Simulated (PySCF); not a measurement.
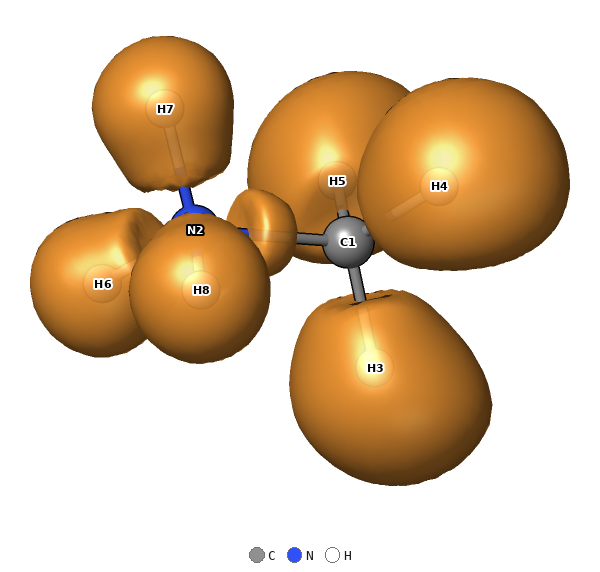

The picture shows: CH$_{6}$N (doublet). Isosurface of the ELF at 0.8 (orange), seen at a tilt. Core shells and regions of very low density are left out.

Geometry: PBE0-D3(BJ)/def2-SVP.

These are results of DFT single point, gas phase, functional M06-2X (PySCF 2.14.0, density-fitted response routines), not measurements.

The calculation's input:

```
{"job": {"kind": "sp", "xc": "M06-2X", "basis": "ma-def2-TZVP", "grid": 3}, "charge": 0, "multiplicity": 2}
C     -0.745647     0.108132    -0.029529
N      0.728378    -0.099459     0.016506
H     -1.165129    -0.579357    -0.776410
H     -0.935787     1.152443    -0.311786
H     -1.152736    -0.105585     0.967994
H      0.954444    -1.114353     0.294220
H      1.176708     0.561865     0.737505
H      1.163686     0.097657    -0.947774
```

Run with:

```sh
OMP_NUM_THREADS=1 python redox_run.py task.json out
```

**Describe the localisation domains.**

At this value the surface marks out one region between bonded C–N atoms (shared pairs) and six regions around hydrogen nuclei.

Values along some short contacts:
C–N (1.49 Å): the ELF peaks at about 0.95 between the atoms, as expected for a covalent bond. N–H (1.08 Å): the ELF climbs to about 1 towards the hydrogen, as it does in any bond to H: an ordinary covalent bond to hydrogen.

The PySCF run behind this (8 atoms in its input) took 15 s of wall time on one thread of Arm Neoverse N1, with a peak memory of 0.53 GiB. The host was shared, so the time is rough.
